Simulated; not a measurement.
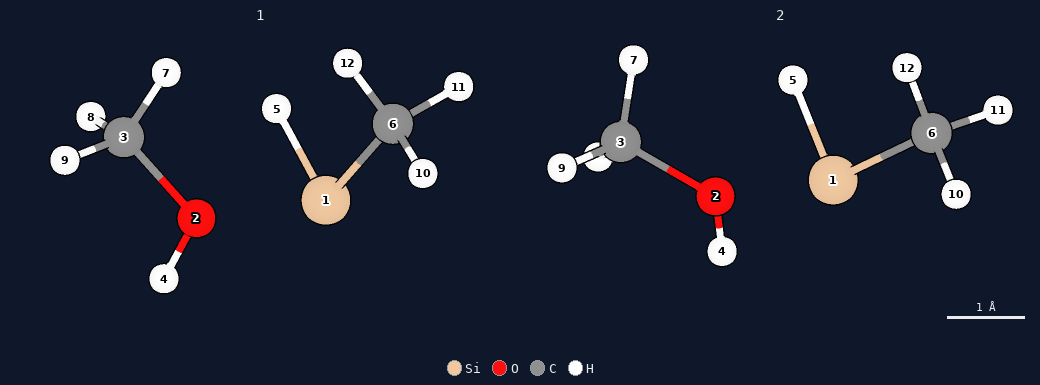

Two geometries of C2H8OSi (started from a transition state, displaced along its imaginary mode), drawn at one scale. One is the start of a relaxation, the other its converged end. Style: ball-and-stick. Shown from a free direction.

These are results of RKS PBE0-D4/def2-TZVP, not measurements. Settings: force threshold 0.005 eV/Å; at most 200 steps.

### Which geometry has the lower energy?

Structure 1 is the relaxed one. The largest move after the best rigid fit is that of H7, 0.79 Å. By element the largest moves are H 0.79 Å, O 0.46 Å, Si 0.33 Å, C 0.32 Å. Near-neighbour distances that change, for instance: Si1–H4 1.912 → 2.468 Å, O2–H4 0.887 → 0.963 Å, O2–C3 1.458 → 1.434 Å, Si1–C6 1.892 → 1.912 Å. Among the angles between lasting bonds that change: H5–Si1–C6 101.5° → 96.4°, O2–C3–H7 109.0° → 106.2°. Among other motions, groups turn about O2–C3 by about 35°. Over 15 accepted moves (16 points after the start) the energy falls by 0.599 eV. The largest force component goes from 4.8 to 0.0046 eV/Å. The line search rejected the trial step at point 15 of the run, counted from 0. Cost: 41 s on 4 threads of Arm Neoverse V1 (shared host).
